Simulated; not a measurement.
## A ladder of methods for C2H2P− (SMILES C#C[PH-])

C2H2P− has 5 atoms, charge -1, and is taken as a singlet. SMILES: `C#C[PH-]`. The shape is that of a GFN2-xTB optimisation.

```xyz
5

C    -1.1107   -0.6085   -0.0011
C     0.0255   -0.1991    0.0753
P     1.6912    0.2305    0.2714
H    -2.1126   -0.9174   -0.1007
H     1.5066    1.4946   -0.2449
```

Quantity: the energy change with the P3–H5 bond stretched from 1.378 to 2.756 Å, in eV. The values are calculated.

```json
{"level": "SVWN5/STO-3G (restricted)", "kind": "LDA", "program": "unnamed code", "value (eV)": "4.30", "less FCI/STO-3G": "+0.37", "CPU time (all runs)": "1.5 s"}
{"level": "BHLYP/STO-3G (restricted)", "kind": "global hybrid", "program": "unnamed code", "value (eV)": "5.04", "less FCI/STO-3G": "+1.11", "CPU time (all runs)": "2.3 s"}
{"level": "CAM-B3LYP/STO-3G (restricted)", "kind": "range-separated hybrid", "program": "unnamed code", "value (eV)": "4.85", "less FCI/STO-3G": "+0.92", "CPU time (all runs)": "2.6 s"}
{"level": "HSE06/STO-3G (restricted)", "kind": "range-separated hybrid", "program": "unnamed code", "value (eV)": "4.61", "less FCI/STO-3G": "+0.68", "CPU time (all runs)": "2.8 s"}
{"level": "B2PLYP/STO-3G (restricted)", "kind": "double hybrid", "program": "unnamed code", "value (eV)": "4.45", "less FCI/STO-3G": "+0.52", "CPU time (all runs)": "3.2 s"}
{"level": "MP2/STO-3G (restricted)", "kind": "perturbation theory", "program": "unnamed code", "value (eV)": "4.85", "less FCI/STO-3G": "+0.92", "CPU time (all runs)": "0.32 s"}
{"level": "BCCD(T)/STO-3G (restricted)", "kind": "coupled cluster or CI", "program": "unnamed code", "value (eV)": "3.93", "less FCI/STO-3G": "0.00", "CPU time (all runs)": "0.46 s"}
{"level": "CCSDT/STO-3G (restricted)", "kind": "coupled cluster or CI", "program": "unnamed code", "value (eV)": "3.93", "less FCI/STO-3G": "0.00", "CPU time (all runs)": "0.93 s"}
{"level": "FCI/STO-3G", "kind": "exact in the basis", "program": "unnamed code", "value (eV)": "3.93", "less FCI/STO-3G": "0.00", "CPU time (all runs)": "2.3 min"}
```

FCI/STO-3G is exact within its basis and frozen core, so for wave-function methods in that basis the difference is their error; functionals converge differently with the basis, so for them it is only a difference. Sets without diffuse functions describe the anion poorly. The first shape isn't each level's own minimum. The values span 3.93 to 5.04 eV. All rows use very small basis sets, so even the best lies far from the true value. Times are those of the runs behind each value, whatever else they computed, on shared processors: orders of magnitude only.

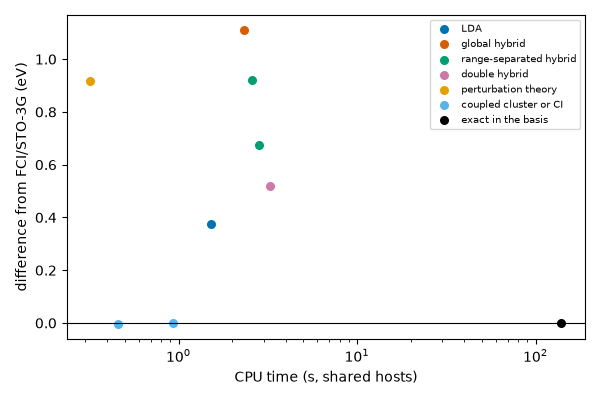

Difference from FCI/STO-3G against processor time, one point a level.

Hardware for the timed runs behind this: one thread of Arm Neoverse V1. The hosts were shared with other jobs. The program was a development build.
